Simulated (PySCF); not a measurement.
# C6H9NS2 (SMILES CNc1ccsc1SC): what the fields show

```xyz
18

C    -2.3916   -1.2159    0.0776
N    -0.9655   -0.9945    0.0699
C    -0.4483    0.2519   -0.1879
C    -1.1034    1.4878    0.0736
C    -0.3243    2.5655   -0.1891
S     1.2310    2.1423   -0.7713
C     0.8311    0.4481   -0.6540
S     1.9591   -0.8127   -1.1086
C     3.0011   -0.8532    0.3900
H    -2.8507   -0.5996    0.8506
H    -2.8660   -0.9847   -0.8845
H    -2.5781   -2.2608    0.3179
H    -0.4254   -1.7315   -0.3658
H    -2.1082    1.5645    0.4456
H    -0.5738    3.6013   -0.0708
H     3.7190   -1.6542    0.2501
H     2.3745   -1.0486    1.2548
H     3.5107    0.1005    0.4901
```

Geometry: GFN2-xTB.

These are results of PBE0/pcSseg-1, SCF density, gas phase, non-relativistic in PySCF 2.14.0, not measurements.

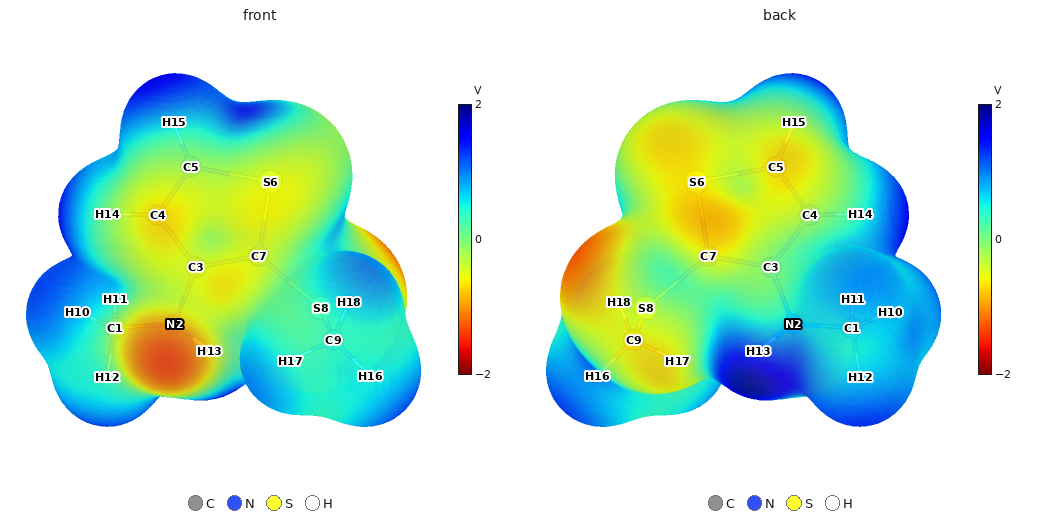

Figure 1. The electrostatic potential painted on the density surface at 0.004 e/bohr³, seen from the front and from behind; red is negative and blue positive.

> Which sites attract a positive test charge, and which a negative one?

A positive charge is drawn to the negative regions and a negative charge to the positive ones. The most negative region (about −1.3 V) lies over N2 and S8, the most positive (about +1.8 V) over H13.

> What dipole moment does the calculation give?

Its dipole moment is 2.08 D.

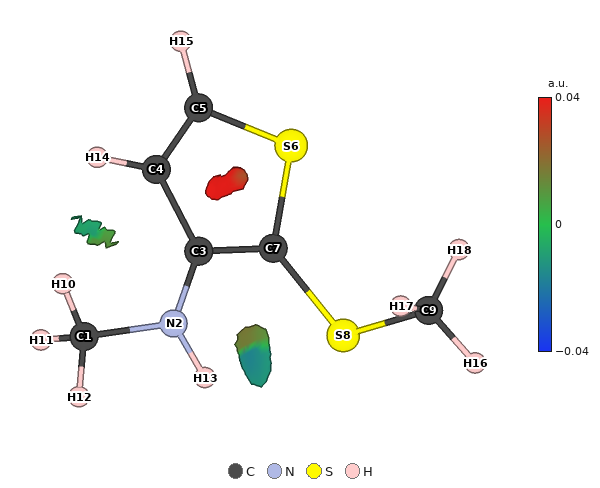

Figure 2. Non-covalent interaction (NCI) plot: the surface where the reduced density gradient is 0.5, for densities under 0.05 a.u., coloured by sign(λ₂)ρ; seen at a tilt.

> What holds or crowds the atoms apart from the covalent bonds?

H13···S8 (2.7 Å): a hydrogen bond (blue, attractive); between C1 and H10 on one side and C4 and H14 on the other: a weak contact, attractive (blue-green) on one side and crowded (olive to red) on the other; inside the ring or cage of C3, C4, C5, S6 and C7: steric crowding (red).

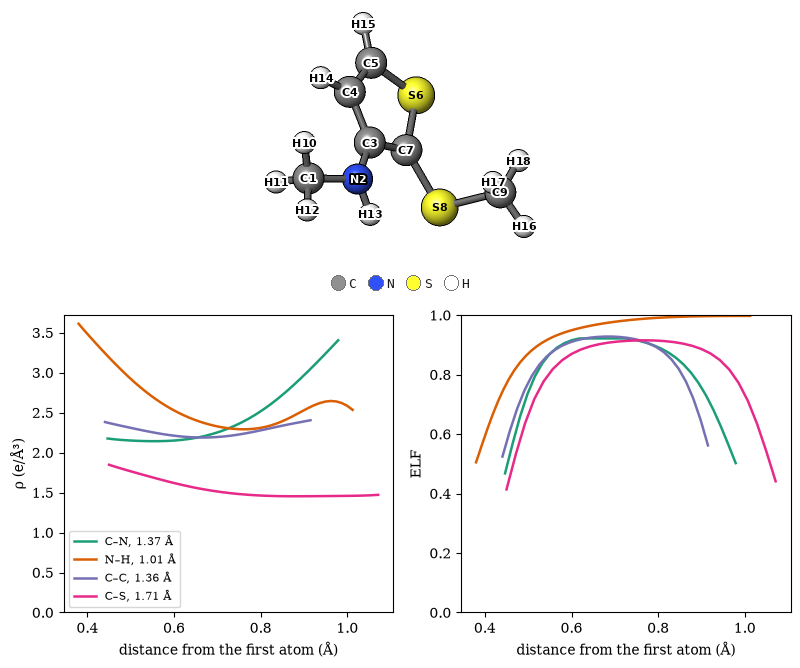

Figure 3. Total electron density and electron localisation function along straight lines between neighbouring atoms. The curves leave out the atomic cores. The structure is drawn too.

> Compare the contacts.

C–N (1.37 Å): ρ at the midpoint is about 2.2 e/Å³; the ELF peaks at about 0.90 between the atoms; a covalent bond.
N–H (1.01 Å): the density is about 2.9 e/Å³ at the midpoint; the ELF climbs to about 1 towards the hydrogen, as it does in any bond to H; an ordinary covalent bond to hydrogen.
C–C (1.36 Å): ρ at the midpoint is about 2.2 e/Å³; the ELF peaks at about 0.95 between the atoms; localised, covalent bonding.
C–S (1.71 Å): ρ at the midpoint is about 1.5 e/Å³; the ELF peaks at about 0.90 between the atoms, as expected for localised, covalent bonding.

Run time: the PBE0/pcSseg-1 NMR shielding run behind this (18 atoms in its input) took 51 s of wall time on one thread of Arm Neoverse V1, with a peak memory of 1 GiB. The host was shared, so the time is rough.
